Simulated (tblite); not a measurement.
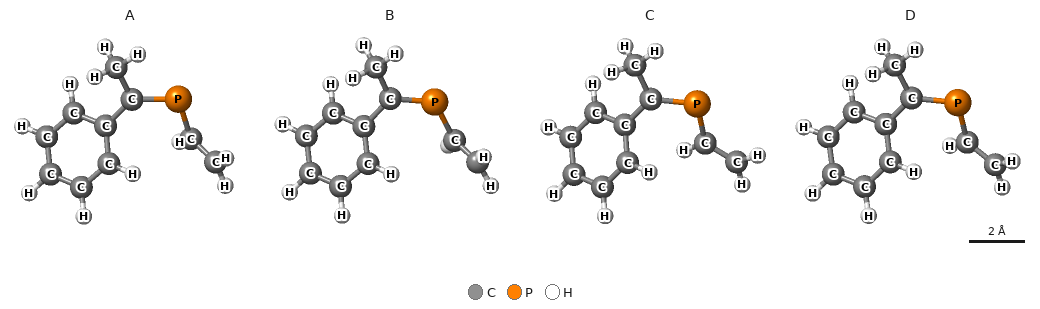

4 geometries from one relaxation of C10H11P, in shuffled order. The picture is a ball-and-stick view, seen at a tilt.

Theory: GFN2-xTB geometry optimisation, gas phase (tblite 0.8.0). 

**Put them in the order of the run, from the start to the converged end.**

B, A, D, C. They are steps 0, 18, 45, 117, at +66.7 kJ/mol, +12.9 kJ/mol, +2.37 kJ/mol relative to the last. Over 117 geometry steps the energy falls by 66.7 kJ/mol. The atom that moves furthest after the best rigid fit is an H atom (1.14 Å). By element the largest moves are H 1.14 Å, C 0.55 Å, P 0.54 Å. Some distances before and after: C–P 1.650 → 1.697 Å, C–P 1.845 → 1.812 Å, C–H 1.110 → 1.078 Å, C–H 1.118 → 1.090 Å. Among the angles between lasting bonds that change: C–P–C 122.5° → 103.2°, C–C–P 114.9° → 121.7°, C–C–C 115.5° → 121.0°. Groups turn about C–P by about 45°.

Timing: the GFN2-xTB geometry optimisation behind this (22 atoms in its input) took 1.1 s of wall time on one thread of Arm Neoverse V1, with a peak memory of 0.18 GiB. The host was shared, so the time is rough.
